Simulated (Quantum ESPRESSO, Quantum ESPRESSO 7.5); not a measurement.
# 2H-WTe2, 1 layer, rectangular cell: a series in strain along the first axis

Aim: how the results for 2H-WTe2, 1 layer, rectangular cell change with strain along the first axis.

Method: plane-wave DFT, PBE, GBRV ultrasoft pseudopotentials, in Quantum ESPRESSO 7.5.

## 1. Set-up

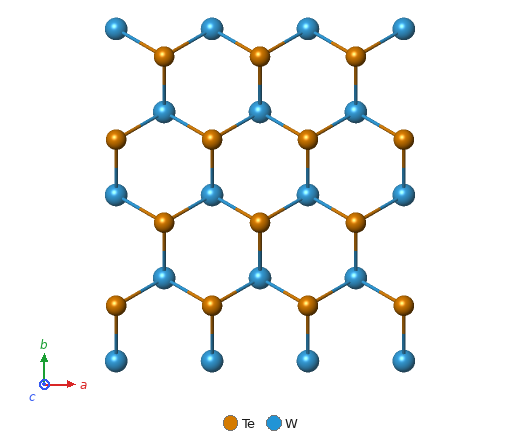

The cell as given, from above (tellurium orange, tungsten blue). 3×2×1 cells are drawn. Some periodic images of atoms are drawn too.

The cell holds 6 atoms: 4 Te and 2 W. Cell: a = 3.550 Å, b = 6.149 Å, c = 18.984 Å, α = 90.0°, β = 90.0°, γ = 90.0°. It derives from WTe2. Vacuum lies along c.

Set-up: Cell and atoms are first relaxed; each strained cell is then held, the other axis too, and the atoms relax in it. A periodic run with 15 Å of vacuum in the starting cell gives the vacuum levels, and bands follow along a path.

Members -2, -1, 0, 1 and 2 took the same steps and show in the table alone.

## 2. Variable-cell relaxation of the reference

What the set-up leaves free in this member is relaxed.

Contents of ref.relax.in:

```
&control
  prefix = 'ref.relax'
  outdir = './out'
  pseudo_dir = './pseudo'
  nstep = 80
  forc_conv_thr = 0.0004
  calculation = 'vc-relax'
  etot_conv_thr = 1e-06
/
&system
  ibrav = 0
  nat = 6
  ntyp = 2
  ecutwfc = 50
  ecutrho = 250
  occupations = 'smearing'
  smearing = 'fd'
  degauss = 0.004
/
&electrons
  conv_thr = 1e-09
  mixing_beta = 0.4
  electron_maxstep = 120
  mixing_mode = 'plain'
/
&ions
/
&cell
  cell_dofree = '2Dxy'
  press_conv_thr = 0.3
/
ATOMIC_SPECIES
  Te  127.6000  te_pbe_v1.uspp.F.UPF
  W   183.8400  w_pbe_v1.2.uspp.F.UPF
CELL_PARAMETERS angstrom
  3.55000000000000 0.00000000000000 0.00000000000000
  0.00000000000000 6.14878036686951 0.00000000000000
  0.00000000000000 0.00000000000000 18.98363184376602
ATOMIC_POSITIONS crystal
  Te  0.999999999900 0.333333333300 0.395077193960
  Te  0.500000000000 0.833333333300 0.395077193960
  W   0.000000000000 0.000000000000 0.500000000000
  W   0.500000000000 0.500000000000 0.500000000000
  Te  0.999999999900 0.333333333300 0.604922806040
  Te  0.500000000000 0.833333333300 0.604922806040
K_POINTS automatic
  8 6 1 0 0 0
```

Run with:

```bash
$ OMP_NUM_THREADS=1 mpirun -n 4 pw.x -nk 2 -in ref.relax.in > ref.relax.out
```

The program printed:

```text
Program PWSCF v.7.5 starts
[citation notice left out]

     Parallel version (MPI & OpenMP), running on       4 processor cores
     Number of MPI processes:                 4
     Threads/MPI process:                     1

     MPI processes distributed on     1 nodes
[...]
Current dimensions of program PWSCF are:
     Max number of different atomic species (ntypx) = 10
     Max number of k-points (npk) =  40000
     Max angular momentum in pseudopotentials (lmaxx) =  4
     Found identity + ( -0.5000 -0.5000  0.0000) symmetry
     This is a supercell, fractional translations are disabled
     Message from routine setup:
     using ibrav=0 with symmetry is DISCOURAGED, use correct ibrav instead

     K-points division:     npool     =       2
     R & G space division:  proc/nbgrp/npool/nimage =       2
     Subspace diagonalization in iterative solution of the eigenvalue problem:
     a serial algorithm will be used

     Parallelization info
     --------------------
     sticks:   dense  smooth     PW     G-vecs:    dense   smooth      PW
     Min         773     617    182                93349    66717   10404
     Max         774     618    183                93354    66726   10407
     Sum        1547    1235    365               186703   133443   20811

     Using Slab Decomposition

     bravais-lattice index     =            0
     lattice parameter (alat)  =       6.7085  a.u.
     unit-cell volume          =    2796.3610 (a.u.)^3
     number of atoms/cell      =            6
     number of atomic types    =            2
     number of electrons       =        52.00
     number of Kohn-Sham states=           31
     kinetic-energy cutoff     =      50.0000  Ry
     charge density cutoff     =     250.0000  Ry
     scf convergence threshold =      1.0E-09
     mixing beta               =       0.4000
     number of iterations used =            8  plain     mixing
     energy convergence thresh.=      1.0E-06
     force convergence thresh. =      4.0E-04
     press convergence thresh. =      3.0E-01
     Exchange-correlation= SLA  PW   PBE  PBE
                           (   1   4   3   4   0   0   0)
     nstep                     =           80

     celldm(1)=   6.708528  celldm(2)=   0.000000  celldm(3)=   0.000000
     celldm(4)=   0.000000  celldm(5)=   0.000000  celldm(6)=   0.000000

     crystal axes: (cart. coord. in units of alat)
               a(1) = (   1.000000   0.000000   0.000000 )
               a(2) = (   0.000000   1.732051   0.000000 )
               a(3) = (   0.000000   0.000000   5.347502 )

     reciprocal axes: (cart. coord. in units 2 pi/alat)
               b(1) = (  1.000000  0.000000  0.000000 )
               b(2) = (  0.000000  0.577350  0.000000 )
               b(3) = (  0.000000  0.000000  0.187003 )

     PseudoPot. # 1 for Te read from file:
     ./pseudo/te_pbe_v1.uspp.F.UPF
     Pseudo is Ultrasoft + core correction, Zval =  6.0
     Generated by new atomic code, or converted to UPF format
     Using radial grid of  891 points,  5 beta functions with:
                l(1) =   0
                l(2) =   0
                l(3) =   1
                l(4) =   1
                l(5) =   2
     Q(r) pseudized with  6 coefficients,  rinner =    1.800   1.800   1.800
                                                       1.800   1.800

     PseudoPot. # 2 for W  read from file:
     ./pseudo/w_pbe_v1.2.uspp.F.UPF
     Pseudo is Ultrasoft + core correction, Zval = 14.0
     Generated by new atomic code, or converted to UPF format
     Using radial grid of  923 points,  8 beta functions with:
                l(1) =   0
                l(2) =   0
                l(3) =   0
                l(4) =   1
                l(5) =   1
                l(6) =   2
                l(7) =   2
                l(8) =   3
     Q(r) pseudized with  6 coefficients,  rinner =    1.350   1.350   1.350
                                                       1.350   1.350   1.350
                                                       1.350

     atomic species   valence    mass     pseudopotential
     Te                6.00   127.60000     Te( 1.00)
     W                14.00   183.84000     W ( 1.00)

      4 Sym. Ops. (no inversion) found

   Cartesian axes

     site n.     atom                  positions (alat units)
         1        Te     tau(   1) = (   1.0000000   0.5773503   2.1126761  )
         2        Te     tau(   2) = (   0.5000000   1.4433757   2.1126761  )
         3        W      tau(   3) = (   0.0000000   0.0000000   2.6737510  )
         4        W      tau(   4) = (   0.5000000   0.8660254   2.6737510  )
         5        Te     tau(   5) = (   1.0000000   0.5773503   3.2348259  )
         6        Te     tau(   6) = (   0.5000000   1.4433757   3.2348259  )

     number of k points=    20  Fermi-Dirac smearing, width (Ry)=  0.0040
                       cart. coord. in units 2pi/alat
        k(    1) = (   0.0000000   0.0000000   0.0000000), wk =   0.0416667
        k(    2) = (   0.0000000   0.0962250   0.0000000), wk =   0.0833333
        k(    3) = (   0.0000000   0.1924501   0.0000000), wk =   0.0833333
        k(    4) = (   0.0000000  -0.2886751   0.0000000), wk =   0.0416667
        k(    5) = (   0.1250000   0.0000000   0.0000000), wk =   0.0833333
        k(    6) = (   0.1250000   0.0962250   0.0000000), wk =   0.1666667
        k(    7) = (   0.1250000   0.1924501   0.0000000), wk =   0.1666667
        k(    8) = (   0.1250000  -0.2886751   0.0000000), wk =   0.0833333
        k(    9) = (   0.2500000   0.0000000   0.0000000), wk =   0.0833333
        k(   10) = (   0.2500000   0.0962250   0.0000000), wk =   0.1666667
[...]
k(   20) = (  -0.5000000  -0.2886751   0.0000000), wk =   0.0416667

     Dense  grid:   186703 G-vectors     FFT dimensions: (  36,  60, 192)

     Smooth grid:   133443 G-vectors     FFT dimensions: (  32,  54, 162)

     Estimated max dynamical RAM per process >     413.38 MB

     Estimated total dynamical RAM >       1.57 GB

     Initial potential from superposition of free atoms

     starting charge      51.7985, renormalised to      52.0000

     negative rho (up, down):  1.289E-01 0.000E+00
     Starting wfcs are   42 randomized atomic wfcs

     total cpu time spent up to now is        2.7 secs

     per-process dynamical memory:   127.0 Mb

     Self-consistent Calculation

     iteration #  1     ecut=    50.00 Ry     beta= 0.40
     Davidson diagonalization with overlap
     ethr =  1.00E-02,  avg # of iterations =  2.0

[...]
Davidson diagonalization with overlap
     ethr =  1.00E-06,  avg # of iterations =  8.4

     negative rho (up, down):  1.370E-01 0.000E+00

     total cpu time spent up to now is      108.4 secs

     total energy              =    -424.28042600 Ry
     estimated scf accuracy    <       0.00309620 Ry

[...]
iteration # 11     ecut=    50.00 Ry     beta= 0.40
[...]
negative rho (up, down):  1.370E-01 0.000E+00

[...]
End of self-consistent calculation

[...]
the Fermi energy is     1.4860 ev

!    total energy              =    -424.28164124 Ry
     estimated scf accuracy    <          2.8E-10 Ry
     smearing contrib. (-TS)   =      -0.00000072 Ry
     internal energy E=F+TS    =    -424.28164052 Ry

     The total energy is F=E-TS. E is the sum of the following terms:
     one-electron contribution =   -1538.04980325 Ry
     hartree contribution      =     770.74648269 Ry
     xc contribution           =    -140.11480331 Ry
     ewald contribution        =     483.13648335 Ry

     convergence has been achieved in  11 iterations

     negative rho (up, down):  1.370E-01 0.000E+00

     Forces acting on atoms (cartesian axes, Ry/au):

     atom    1 type  1   force =     0.00000000    0.00000061    0.03786152
     atom    2 type  1   force =     0.00000000   -0.00000033    0.03786095
     atom    3 type  2   force =     0.00000000   -0.00000062    0.00000000
     atom    4 type  2   force =     0.00000000    0.00000006    0.00000000
     atom    5 type  1   force =     0.00000000    0.00000061   -0.03786152
     atom    6 type  1   force =     0.00000000   -0.00000033   -0.03786095

     Total force =     0.075722     Total SCF correction =     0.000023

     Computing stress (Cartesian axis) and pressure

     negative rho (up, down):  1.370E-01 0.000E+00
          total   stress  (Ry/bohr**3)                   (kbar)     P=      -13.11
  -0.00003314   0.00000000   0.00000000           -4.87        0.00        0.00
   0.00000000  -0.00003309   0.00000000            0.00       -4.87        0.00
   0.00000000   0.00000000  -0.00020117            0.00        0.00      -29.59

     Energy error            =      1.6E-02 Ry
     Gradient error          =      3.8E-02 Ry/Bohr
     Cell gradient error     =      4.9E+00 kbar

     number of scf cycles    =   3
     number of bfgs steps    =   2

     enthalpy           old  =    -424.2653060790 Ry
     enthalpy           new  =    -424.2816412383 Ry

     CASE: enthalpy          _new < enthalpy          _old

     new trust radius        =       0.1206440309 bohr
     new conv_thr            =       0.0000000009 Ry

     new unit-cell volume =   2745.60378 a.u.^3 (   406.85650 Ang^3 )
     density =      3.58378 g/cm^3

CELL_PARAMETERS (angstrom)
   3.517637480   0.000000000   0.000000000
   0.000000000   6.092715238   0.000000000
   0.000000000   0.000000000  18.983631844

ATOMIC_POSITIONS (crystal)
Te               0.9999999999        0.3333321991        0.4027203899
Te               0.5000000000        0.8333317218        0.4027203009
W                0.0000000000        0.0000025989        0.5000000000
W                0.5000000000        0.5000028927        0.5000000000
Te               0.9999999999        0.3333321991        0.5972796101
Te               0.5000000000        0.8333317218        0.5972796991

[...]
NEW-OLD atomic charge density approx. for the potential
     New effective cutoffs (rho, wfc):  254.52   50.92

     negative rho (up, down):  1.369E-01 0.000E+00

     total cpu time spent up to now is      145.3 secs

     per-process dynamical memory:   148.7 Mb

[...]
!    total energy              =    -424.29190890 Ry
[...]
Total force =     0.008044     Total SCF correction =     0.000021
[...]
number of bfgs steps    =   3
[...]
new trust radius        =       0.0116444083 bohr
[...]
!    total energy              =    -424.29231069 Ry
[...]
Total force =     0.002977     Total SCF correction =     0.000006
[...]
number of bfgs steps    =   4
[...]
new trust radius        =       0.0128088492 bohr
[...]
!    total energy              =    -424.29265199 Ry
[...]
Total force =     0.001123     Total SCF correction =     0.000009
[...]
number of bfgs steps    =   5
[...]
new trust radius        =       0.0192132282 bohr
[...]
!    total energy              =    -424.29308450 Ry
[...]
Total force =     0.000018     Total SCF correction =     0.000005
[...]
number of bfgs steps    =   6
[...]
new trust radius        =       0.0288197390 bohr
[...]
Self-consistent Calculation

     iteration #  1     ecut=    50.00 Ry     beta= 0.40
     Davidson diagonalization with overlap
     ethr =  1.00E-06,  avg # of iterations =  3.8

     Threshold (ethr) on eigenvalues was too large:
     Diagonalizing with lowered threshold

     Davidson diagonalization with overlap
     ethr =  9.45E-08,  avg # of iterations =  4.1

     negative rho (up, down):  1.370E-01 0.000E+00

     total cpu time spent up to now is      329.8 secs

     total energy              =    -424.29357959 Ry
     estimated scf accuracy    <       0.00002682 Ry

[...]
iteration # 11     ecut=    50.00 Ry     beta= 0.40
[...]
negative rho (up, down):  1.370E-01 0.000E+00

[...]
End of self-consistent calculation

          k = 0.0000 0.0000 0.0000 ( 16637 PWs)   bands (ev):

   -73.1738 -73.1705 -37.4252 -37.3827 -37.3635 -37.3503 -37.3260 -37.3255
   -12.2035 -11.0797 -10.0779  -9.7474  -5.1167  -4.7968  -3.9775  -2.7824
    -1.5790  -1.2348  -1.0372  -0.9195  -0.9192  -0.1431  -0.0193  -0.0193
     0.2827   0.3434   2.6361   2.8858   3.6836   3.9013   3.9014

          k = 0.0000 0.0965 0.0000 ( 16710 PWs)   bands (ev):

   -73.1736 -73.1707 -37.4186 -37.3815 -37.3648 -37.3487 -37.3323 -37.3277
   -12.1026 -11.0128 -10.2995  -9.8724  -4.7863  -4.6797  -3.7253  -2.8786
    -1.5013  -1.3621  -1.1952  -1.0081  -0.8367  -0.2671  -0.1690  -0.0451
     0.2703   0.2785   2.6479   2.6573   3.5466   3.5471   3.9380

          k = 0.0000 0.1929 0.0000 ( 16780 PWs)   bands (ev):

   -73.1730 -73.1713 -37.4005 -37.3779 -37.3684 -37.3507 -37.3443 -37.3322
   -11.8093 -10.8190 -10.8048 -10.1748  -4.3469  -4.0155  -3.1762  -3.0804
    -1.9067  -1.7145  -1.2762  -0.8958  -0.6057  -0.5259  -0.3076  -0.2622
     0.0475   0.1972   2.4199   2.7587   2.7587   3.1361   3.4960

          k = 0.0000-0.2894 0.0000 ( 16806 PWs)   bands (ev):

   -73.1721 -73.1721 -37.3757 -37.3757 -37.3732 -37.3732 -37.3383 -37.3383
   -11.3544 -11.3544 -10.5224 -10.5224  -3.8844  -3.8844  -2.8268  -2.8268
    -2.3126  -2.3126  -0.9316  -0.9316  -0.6384  -0.6384  -0.2796  -0.2796
    -0.0614  -0.0614   2.3761   2.3761   3.0536   3.0536   3.2090

          k = 0.1253 0.0000 0.0000 ( 16697 PWs)   bands (ev):

   -73.1734 -73.1704 -37.4206 -37.3806 -37.3628 -37.3593 -37.3372 -37.3284
   -12.0342 -10.9674  -9.9907  -9.6850  -4.9285  -4.6007  -3.9333  -2.7191
    -1.8956  -1.4401  -1.3674  -1.1480  -1.0117  -0.7870  -0.3134  -0.0308
     0.2696   0.4959   2.5736   3.0282   3.3113   3.3759   3.7131

          k = 0.1253 0.0965 0.0000 ( 16718 PWs)   bands (ev):

   -73.1732 -73.1706 -37.4151 -37.3794 -37.3640 -37.3572 -37.3433 -37.3300
   -11.9359 -10.9024 -10.1987  -9.8039  -4.6333  -4.4886  -3.6894  -2.7973
    -1.8973  -1.6116  -1.5596  -1.1655  -0.8953  -0.7061  -0.4071  -0.1299
     0.2451   0.4205   2.5084   2.8069   3.0194   3.2314   3.5778

[...]
-73.1707 -73.1707 -37.4164 -37.4164 -37.3649
[key lines of the parts left out:]
total energy              =    -424.29359113 Ry
the Fermi energy is     1.4670 ev
```

Run time: 9.4 min. Hardware: 4 MPI ranks of Intel Xeon 6975P-C (Granite Rapids), shared host; peak memory 1.8 GiB.

Relaxation path:

```
step  energy less that of the first step (eV)  largest force (eV/Å)  volume (Å³)
   1                                   0.0000                1.8799       414.38
   2                                  -0.2848                1.4759       411.81
   3                                  -0.5071                0.9735       409.43
   4                                  -0.6468                0.1034       406.86
   5                                  -0.6522                0.0383       407.70
   6                                  -0.6569                0.0144       408.69
   7                                  -0.6628                0.0002       410.19
   8                                  -0.6697                0.0088       412.43
   9                                  -0.6759                0.0113       415.81
  10                                  -0.6773                0.0056       418.37
  11                                  -0.6773                0.0021       418.43
  12                                  -0.6786                0.0021       418.43
```

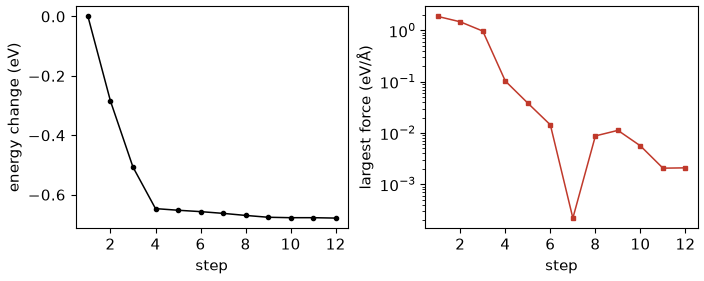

Energy and largest force along the relaxation.

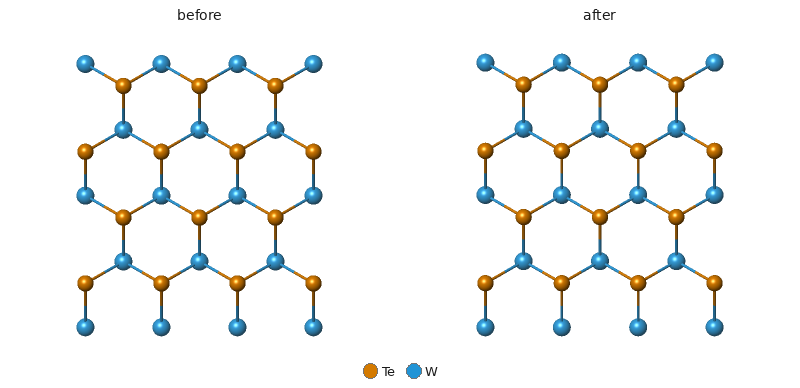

Before and after, at one scale.

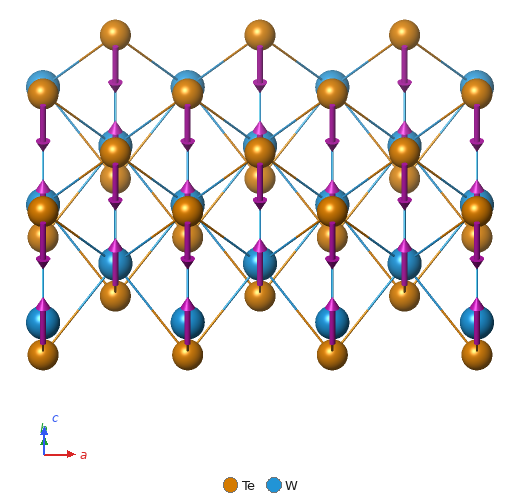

Displacements in the relaxation, exaggerated, measured against the changing cell; the longest in the cell stands for 0.17 Å. 3×2×1 cells are drawn. Some periodic images of atoms are drawn too.

| cell as run | before | after | change |
| --- | --- | --- | --- |
| a (Å) | 3.550 | 3.567 | +0.5 % |
| b (Å) | 6.149 | 6.179 | +0.5 % |

The atoms that moved most (Å, along periodic axes as changes of fractional coordinates times the final cell, across vacuum about the mean position):

| atom | dx | dy | dz | length |
| --- | --- | --- | --- | --- |
| Te1 | 0.000 | 0.000 | 0.173 | 0.173 |
| Te5 | 0.000 | 0.000 | -0.173 | 0.173 |
| Te6 | 0.000 | 0.000 | -0.173 | 0.173 |
| Te2 | 0.000 | 0.000 | 0.173 | 0.173 |

The relaxed structure:

```xyz
6
Lattice="3.5672 0.0000 0.0000 0.0000 6.1790 0.0000 0.0000 0.0000 18.9836" Properties=species:S:1:pos:R:3
Te    3.5672    2.0596    7.6731
Te    1.7836    5.1491    7.6731
W     0.0000    0.0000    9.4918
W     1.7836    3.0895    9.4918
Te    3.5672    2.0596   11.3106
Te    1.7836    5.1491   11.3106
```

 The last row is no step: it is a fresh SCF in the final cell with a new plane-wave basis, -1 meV from the row before.

Numbers from this step:

* free energy: -5772.8174 eV
* Fermi energy: 1.303 eV

(Part 1 of 7 ends here.)

[Logs are printed without paths, hosts, clocks, repeated set-up lines and the standing remarks that a program may print on its own settings, such as how far it seeks lower states.]

[Hosts, paths, dates, database ids (printed as entryN), source tags and the programs' standing remarks are cut or masked in the printed files.]

[Maps of the electrostatic potential energy from the unnamed code leave out the sawtooth potential of an applied field or a dipole correction, so their vacuum need not be flat; planar profiles and work functions include it.]
